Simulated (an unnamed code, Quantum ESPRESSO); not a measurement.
# 1T-NiO2, 1 layer in a field-effect set-up, part 2 of 8

Wanted: induced charge and band edges of 1T-NiO2, 1 layer beside a charged plate.

Quantum ESPRESSO 7.5; plane-wave DFT, LDA, GBRV ultrasoft pseudopotentials; geometry by the unnamed code with PAW datasets.

So far: Set-up; Geometry from the unnamed code.

### 3. SCF with pw.x: neutral sheet, no gate

The neutral sheet is the reference for densities and bands.

Level of this step: plane-wave DFT, LDA, GBRV ultrasoft pseudopotentials (Quantum ESPRESSO 7.5).

Input file g0.in:

```
&control
  prefix = 'g0'
  outdir = './out'
  pseudo_dir = './pseudo'
  calculation = 'scf'
  tprnfor = .true.
  tefield = .true.
  dipfield = .true.
/
&system
  ibrav = 0
  nat = 3
  ntyp = 2
  ecutwfc = 40
  ecutrho = 200
  occupations = 'smearing'
  smearing = 'fd'
  degauss = 0.004
  edir = 3
  emaxpos = 0.229769
  eopreg = 0.01
  eamp = 0.0
  nbnd = 21
/
&electrons
  conv_thr = 1e-07
  mixing_beta = 0.4
  electron_maxstep = 120
  mixing_mode = 'local-TF'
/
ATOMIC_SPECIES
  O   15.9990  o_lda_v1.2.uspp.F.UPF
  Ni  58.6934  ni_lda_v1.4.uspp.F.UPF
CELL_PARAMETERS angstrom
  2.82040935733560 0.00000000000000 0.00000000000000
  -1.41020467866780 2.44254615252397 0.00000000000000
  0.00000000000000 0.00000000000000 23.98981920010000
ATOMIC_POSITIONS crystal
  O   0.666666666667 0.333333333333 0.460725530457
  Ni  -0.000000000000 -0.000000000000 0.499999994732
  O   0.333333333333 0.666666666667 0.539274474811
K_POINTS automatic
  18 18 1 0 0 0
```

Command:

```bash
$ OMP_NUM_THREADS=1 mpirun -n 4 pw.x -nk 4 -in g0.in > g0.out
```

The program printed:

```text
Program PWSCF v.7.5 starts
[citation notice left out]

     Parallel version (MPI & OpenMP), running on       4 processor cores
     Number of MPI processes:                 4
     Threads/MPI process:                     1

     MPI processes distributed on     1 nodes
[...]
Current dimensions of program PWSCF are:
     Max number of different atomic species (ntypx) = 10
     Max number of k-points (npk) =  40000
     Max angular momentum in pseudopotentials (lmaxx) =  4
     Presently no symmetry can be used with electric field

     K-points division:     npool     =       4
     Subspace diagonalization in iterative solution of the eigenvalue problem:
     a serial algorithm will be used

     G-vector sticks info
     --------------------
     sticks:   dense  smooth     PW     G-vecs:    dense   smooth      PW
     Sum         379     313    109                53011    38259    7993

     Using Slab Decomposition

     bravais-lattice index     =            0
     lattice parameter (alat)  =       5.3298  a.u.
     unit-cell volume          =    1115.2661 (a.u.)^3
     number of atoms/cell      =            3
     number of atomic types    =            2
     number of electrons       =        30.00
     number of Kohn-Sham states=           21
     kinetic-energy cutoff     =      40.0000  Ry
     charge density cutoff     =     200.0000  Ry
     scf convergence threshold =      1.0E-07
     mixing beta               =       0.4000
     number of iterations used =            8  local-TF  mixing
     Exchange-correlation=  SLA  PZ   NOGX NOGC
                           (   1   1   0   0   0   0   0)

     celldm(1)=   5.329801  celldm(2)=   0.000000  celldm(3)=   0.000000
     celldm(4)=   0.000000  celldm(5)=   0.000000  celldm(6)=   0.000000

     crystal axes: (cart. coord. in units of alat)
               a(1) = (   1.000000   0.000000   0.000000 )
               a(2) = (  -0.500000   0.866025   0.000000 )
               a(3) = (   0.000000   0.000000   8.505793 )

     reciprocal axes: (cart. coord. in units 2 pi/alat)
               b(1) = (  1.000000  0.577350 -0.000000 )
               b(2) = (  0.000000  1.154701  0.000000 )
               b(3) = (  0.000000 -0.000000  0.117567 )

     PseudoPot. # 1 for O  read from file:
     ./pseudo/o_lda_v1.2.uspp.F.UPF
     Pseudo is Ultrasoft + core correction, Zval =  6.0
     Generated by new atomic code, or converted to UPF format
     Using radial grid of  737 points,  5 beta functions with:
                l(1) =   0
                l(2) =   0
                l(3) =   1
                l(4) =   1
                l(5) =   2
     Q(r) pseudized with  8 coefficients,  rinner =    0.900   0.900   0.900
                                                       0.900   0.900

     PseudoPot. # 2 for Ni read from file:
     ./pseudo/ni_lda_v1.4.uspp.F.UPF
     Pseudo is Ultrasoft + core correction, Zval = 18.0
     Generated by new atomic code, or converted to UPF format
     Using radial grid of  865 points,  6 beta functions with:
                l(1) =   0
                l(2) =   0
                l(3) =   1
                l(4) =   1
                l(5) =   2
                l(6) =   2
     Q(r) pseudized with 10 coefficients,  rinner =    0.980   0.980   0.980
                                                       0.980   0.980

     atomic species   valence    mass     pseudopotential
     O                 6.00    15.99900     O ( 1.00)
     Ni               18.00    58.69340     Ni( 1.00)

     No symmetry found

   Cartesian axes

     site n.     atom                  positions (alat units)
         1        O      tau(   1) = (   0.5000000   0.2886751   3.9188362  )
         2        Ni     tau(   2) = (   0.0000000   0.0000000   4.2528966  )
         3        O      tau(   3) = (  -0.0000000   0.5773503   4.5869573  )

     number of k points=   164  Fermi-Dirac smearing, width (Ry)=  0.0040

     Number of k-points >= 100: set verbosity='high' to print them.

     Dense  grid:    53011 G-vectors     FFT dimensions: (  24,  24, 216)

     Smooth grid:    38259 G-vectors     FFT dimensions: (  24,  24, 192)

     Check: negative core charge=   -0.000004

     Initial potential from superposition of free atoms

     starting charge      28.0000, renormalised to      30.0000

     negative rho (up, down):  1.434E-03 0.000E+00

     Adding external electric field

     Computed dipole along edir(3) :
        Dipole               -0.0000 Ry au,         -0.0000 Debye
        Dipole field         -0.0000 Ry au,

        Potential amp.        0.0000 Ry
        Total length         44.8808 bohr

     Starting wfcs are   21 randomized atomic wfcs

     Self-consistent Calculation

     iteration #  1     ecut=    40.00 Ry     beta= 0.40
     Davidson diagonalization with overlap
     ethr =  1.00E-02,  avg # of iterations = 10.8

     negative rho (up, down):  1.081E-01 0.000E+00

     Adding external electric field

     Computed dipole along edir(3) :
        Dipole               -0.4550 Ry au,         -1.1564 Debye
        Dipole field         -0.0051 Ry au,

        Potential amp.        0.4602 Ry
        Total length         44.8808 bohr

     total energy              =    -400.21414767 Ry
     estimated scf accuracy    <     128.61570066 Ry

     iteration #  2     ecut=    40.00 Ry     beta= 0.40
[...]
negative rho (up, down):  5.360E-02 0.000E+00

[...]
Dipole               -0.4672 Ry au,         -1.1875 Debye
[...]
total energy              =    -407.58491469 Ry
     estimated scf accuracy    <       0.74685685 Ry

     iteration #  3     ecut=    40.00 Ry     beta= 0.40
[...]
negative rho (up, down):  3.084E-02 0.000E+00

[...]
Dipole               -0.4954 Ry au,         -1.2592 Debye
[...]
total energy              =    -407.64857758 Ry
     estimated scf accuracy    <       0.12986037 Ry

     iteration #  4     ecut=    40.00 Ry     beta= 0.40
[...]
negative rho (up, down):  1.022E-06 0.000E+00

[...]
Dipole               -0.6379 Ry au,         -1.6213 Debye
[...]
total energy              =    -407.63944203 Ry
     estimated scf accuracy    <       0.01841647 Ry

     iteration #  9     ecut=    40.00 Ry     beta= 0.40
[...]
negative rho (up, down):  1.594E-07 0.000E+00

[...]
Dipole               -0.6106 Ry au,         -1.5520 Debye
[...]
total energy              =    -407.63885625 Ry
     estimated scf accuracy    <       0.01311153 Ry

     iteration # 10     ecut=    40.00 Ry     beta= 0.40
[...]
negative rho (up, down):  1.383E-02 0.000E+00

[...]
Dipole               -0.1425 Ry au,         -0.3621 Debye
[...]
total energy              =    -407.62992475 Ry
     estimated scf accuracy    <       0.01205352 Ry

     iteration # 11     ecut=    40.00 Ry     beta= 0.40
[...]
negative rho (up, down):  6.644E-03 0.000E+00

[...]
Dipole               -0.1036 Ry au,         -0.2634 Debye
[...]
total energy              =    -407.63029934 Ry
     estimated scf accuracy    <       0.00297746 Ry

     iteration # 12     ecut=    40.00 Ry     beta= 0.40
[...]
negative rho (up, down):  9.847E-03 0.000E+00

[...]
Dipole               -0.0383 Ry au,         -0.0973 Debye
[...]
total energy              =    -407.63006234 Ry
     estimated scf accuracy    <       0.00136820 Ry

     iteration # 13     ecut=    40.00 Ry     beta= 0.40
[...]
negative rho (up, down):  6.739E-03 0.000E+00

[...]
Dipole               -0.0269 Ry au,         -0.0683 Debye
[...]
total energy              =    -407.62992865 Ry
     estimated scf accuracy    <       0.00044855 Ry

     iteration # 14     ecut=    40.00 Ry     beta= 0.40
[...]
negative rho (up, down):  7.085E-03 0.000E+00

[...]
Dipole               -0.0228 Ry au,         -0.0581 Debye
[...]
total energy              =    -407.62989913 Ry
     estimated scf accuracy    <       0.00025815 Ry

     iteration # 15     ecut=    40.00 Ry     beta= 0.40
[...]
negative rho (up, down):  5.808E-03 0.000E+00

[...]
Dipole               -0.0205 Ry au,         -0.0520 Debye
[...]
total energy              =    -407.62983142 Ry
     estimated scf accuracy    <       0.00013297 Ry

     iteration # 16     ecut=    40.00 Ry     beta= 0.40
[...]
negative rho (up, down):  4.010E-03 0.000E+00

[...]
Dipole               -0.0058 Ry au,         -0.0148 Debye
[...]
total energy              =    -407.62978441 Ry
     estimated scf accuracy    <       0.00008141 Ry

     iteration # 17     ecut=    40.00 Ry     beta= 0.40
[...]
negative rho (up, down):  3.573E-03 0.000E+00

[...]
Dipole               -0.0078 Ry au,         -0.0198 Debye
[...]
total energy              =    -407.62977700 Ry
     estimated scf accuracy    <       0.00003653 Ry

     iteration # 18     ecut=    40.00 Ry     beta= 0.40
[...]
negative rho (up, down):  2.793E-03 0.000E+00

[...]
Dipole               -0.0059 Ry au,         -0.0150 Debye
[...]
total energy              =    -407.62976581 Ry
     estimated scf accuracy    <       0.00002636 Ry

     iteration # 19     ecut=    40.00 Ry     beta= 0.40
[...]
negative rho (up, down):  2.613E-03 0.000E+00

[...]
Dipole               -0.0008 Ry au,         -0.0021 Debye
[...]
total energy              =    -407.62976348 Ry
     estimated scf accuracy    <       0.00000860 Ry

     iteration # 20     ecut=    40.00 Ry     beta= 0.40
[...]
negative rho (up, down):  2.518E-03 0.000E+00

[...]
Dipole                0.0016 Ry au,          0.0041 Debye
[...]
total energy              =    -407.62976387 Ry
     estimated scf accuracy    <       0.00000190 Ry

     iteration # 21     ecut=    40.00 Ry     beta= 0.40
[...]
negative rho (up, down):  2.484E-03 0.000E+00

[...]
Dipole                0.0007 Ry au,          0.0018 Debye
[...]
total energy              =    -407.62976410 Ry
     estimated scf accuracy    <       0.00000042 Ry

     iteration # 22     ecut=    40.00 Ry     beta= 0.40
[...]
negative rho (up, down):  2.503E-03 0.000E+00

[...]
Dipole               -0.0005 Ry au,         -0.0012 Debye
[...]
End of self-consistent calculation

     Number of k-points >= 100: set verbosity='high' to print the bands.

     the Fermi energy is    -4.9474 ev

!    total energy              =    -407.62976410 Ry
     estimated scf accuracy    <       0.00000007 Ry
     smearing contrib. (-TS)   =      -0.00000023 Ry
     internal energy E=F+TS    =    -407.62976386 Ry

     The total energy is F=E-TS. E is the sum of the following terms:
     one-electron contribution =   -3026.35934078 Ry
     hartree contribution      =    1511.86594534 Ry
     xc contribution           =     -49.01950781 Ry
     ewald contribution        =    1155.88313939 Ry
     electric field correction =       0.00000000 Ry

     convergence has been achieved in  22 iterations

     negative rho (up, down):  2.503E-03 0.000E+00

     Forces acting on atoms (cartesian axes, Ry/au):

     atom    1 type  1   force =     0.00000009   -0.00000000    0.03283830
     atom    2 type  2   force =    -0.00000019   -0.00000010    0.00005976
     atom    3 type  1   force =     0.00000010    0.00000010   -0.03289806

     Total force =     0.046483     Total SCF correction =     0.000696

[...]
=------------------------------------------------------------------------------=
   JOB DONE.
=------------------------------------------------------------------------------=
```

Read from the output:

* free energy: -5546.0855 eV
* Fermi energy: -4.947 eV
* dipole along the normal: -2.50e-4 e·Å
* valence top, on the run's zero: -5.572 eV
* conduction bottom, on the run's zero: -4.345 eV
* gap by band count: 1.227 eV

The run needed 22 iterations to bring the estimated error under 1e-07 Ry.

### 4. Density by pp.x

The density shows how far the electrons spill into the vacuum.

Input file g0.rho.in:

```
&inputpp
  prefix = 'g0'
  outdir = './out'
  filplot = 'g0.rho.dat'
  plot_num = 0
/
```

Command:

```bash
$ OMP_NUM_THREADS=1 mpirun -n 4 pp.x -in g0.rho.in > g0.rho.out
```

The program printed:

```text
[banner, memory and clock lines left out]
Program POST-PROC v.7.5 starts

          URL

     ./out/g0.save/

     IMPORTANT: XC functional enforced from input :
     Exchange-correlation= PZ
                           (   1   1   0   0   0   0   0)
     Any further DFT definition will be discarded
     Please, verify this is what you really want

     Check: negative core charge=   -0.000004

     negative rho (up, down):  2.503E-03 0.000E+00

     Adding external electric field

     Computed dipole along edir(3) :
        Dipole               -0.0005 Ry au,         -0.0012 Debye
        Dipole field         -0.0000 Ry au,

        Potential amp.        0.0005 Ry
        Total length         44.8808 bohr

     Calling punch_plot, plot_num =   0
     Writing data to file  g0.rho.dat
     Message from routine chdens:
     namelist plot not found or invalid, exiting
```

Read from the output:

```
electrons by integration : 30.00 e
```

Mean over planes. The valence density, planar mean by z:

| z (Å) | valence density, planar mean (e/Å³) |
| --- | --- |
| 8 | 2.5e-5 |
| 10 | 0.0461 |
| 12 | 3.57 |
| 14 | 0.0443 |
| 16 | 2.4e-5 |

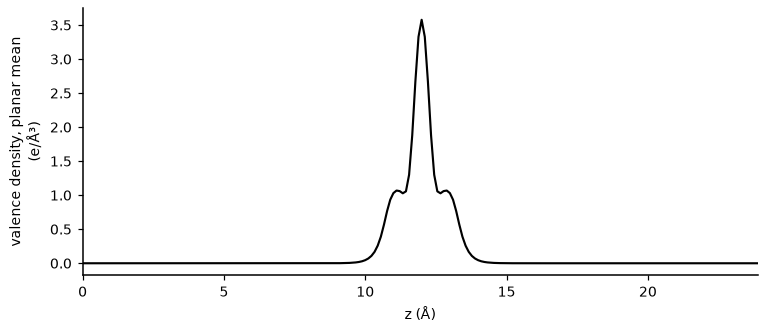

Valence density, planar mean against z.

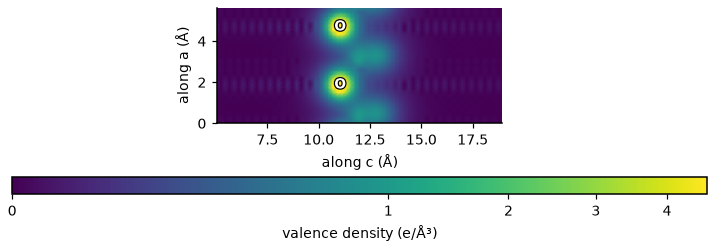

Valence density in the ca plane at fractional y = 0.333, with atoms of O within 0.2 Å of it. It is the smooth field of the valence electrons, not physical close to the nuclei. The colour scale is stretched toward low values. The far vacuum is left out of the map.

### 5. Potential by pp.x

The neutral sheet's potential is written as the reference.

Input file g0.pot.in:

```
&inputpp
  prefix = 'g0'
  outdir = './out'
  filplot = 'g0.pot.dat'
  plot_num = 11
/
```

Command:

```bash
$ OMP_NUM_THREADS=1 mpirun -n 4 pp.x -in g0.pot.in > g0.pot.out
```

[end of part 2 of 8]

[Logs are printed without paths, hosts, clocks, repeated set-up lines and the standing remarks that a program may print on its own settings, such as how far it seeks lower states.]

[Hosts, paths, dates, database ids (printed as entryN), source tags and the programs' standing remarks are cut or masked in the printed files.]

[Maps of the electrostatic potential energy from the unnamed code leave out the sawtooth potential of an applied field or a dipole correction, so their vacuum need not be flat; planar profiles and work functions include it.]
